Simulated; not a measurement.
**Run report: C4H6S, single-point calculation**

The run: single-point calculation of C4H6S (2,5-dihydrothiophene), multiplicity 3. Method and program: PBE0/6-31G*, UKS.

The geometry is that of the parent species in another charge or spin state. The geometry comes from this level: PBE0-D4/def2-TZVP.

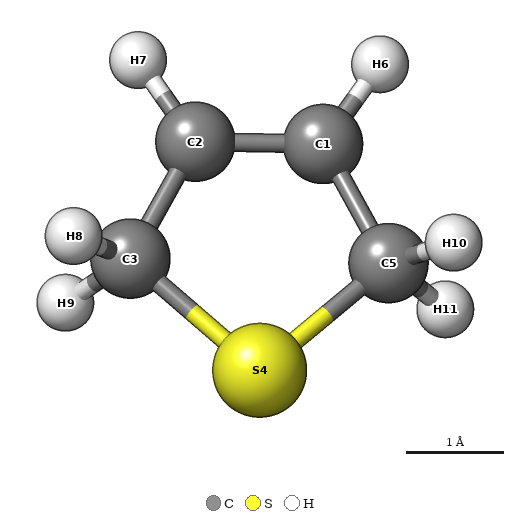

The structure (ball-and-stick view, seen at a tilt; atoms are numbered from 1 in the order of the input).

Key numbers:

```csv
quantity,value
outcome,converged
total energy,−553.695051 hartree
basis functions,86
⟨S²⟩,2.009
SCF solution under orbital rotations,stable
HOMO (either spin),−2.79 eV
LUMO (either spin),−3.58 eV
hardware,"1 thread of Arm Neoverse V2, 24 GiB of memory available, shared host"
wall time,16 s
peak memory,0.46 GiB
```

Input file:
```yaml
crystal:
  periodic: [false, false, false]
  atoms:
    - {symbol: C, position_ang: [0.296770, 1.008890, -0.199060]}
    - {symbol: C, position_ang: [0.410020, 0.329960, 0.931960]}
    - {symbol: C, position_ang: [-0.090630, -1.075180, 0.931040]}
    - {symbol: S, position_ang: [-0.722310, -1.370020, -0.750060]}
    - {symbol: C, position_ang: [-0.319610, 0.297940, -1.356520]}
    - {symbol: H, position_ang: [0.627710, 2.036170, -0.309910]}
    - {symbol: H, position_ang: [0.842390, 0.748930, 1.834540]}
    - {symbol: H, position_ang: [0.705260, -1.789120, 1.163490]}
    - {symbol: H, position_ang: [-0.890310, -1.220880, 1.663500]}
    - {symbol: H, position_ang: [0.368070, 0.232880, -2.205080]}
    - {symbol: H, position_ang: [-1.227380, 0.800440, -1.703890]}
basis:
  gaussian: {orbitals: 6-31G_st_-spherical.json}
magnetization: {spin_polarized: true, initial_magnetization: 2}
hamiltonian: {xc: {name: PBE0}}
accuracy: high
output: {orbitals: {seedname: orbitals}}
```

Command:
```bash
dft run molecule.yaml --threads 1 --pin off --max-ram 3480MiB --events-out events.jsonl --progress --plain --runs-dir runs
```

Output:
```
Functional definition: PBE0
  name "PBE0"
  parameter a = 0.25
  parameter kappa = 0.804
  parameter beta = 0.06672455060314922
  exchange = (1 - a)*pbe_x(kappa = kappa, mu = beta*pi^2/3) + a*exact_x
  correlation = pbe_c(beta = beta)
2142 factors; integrals over basis functions are off by at most 3.7e-9 eV
mean field evaluation 1: about -15054.6803 eV, gradient 4.4e1 eV
mean field evaluation 2: about -15018.7361 eV, gradient 8.8e1 eV
mean field evaluation 4: about -15057.5312 eV, gradient 3.3e1 eV
mean field evaluation 8: about -15066.4286 eV, gradient 2.9e0 eV
mean field evaluation 16: about -15066.8099 eV, gradient 5.5e-3 eV
mean field evaluation 32: about -15066.8099 eV, gradient 6.1e-8 eV
mean field -15066.80988239 eV, -553.6950505275 hartree, gradient 6.1e-8 eV, S^2 2.008666; 0 other end points of the search recorded, 0 dependent functions left out
reference -15066.80988424 eV, -553.6950505951 hartree; 24, 22 occupied and 62, 64 virtual orbitals, 2142 factors
Total energy: -15066.80988424 eV, -553.6950505951 hartree
```
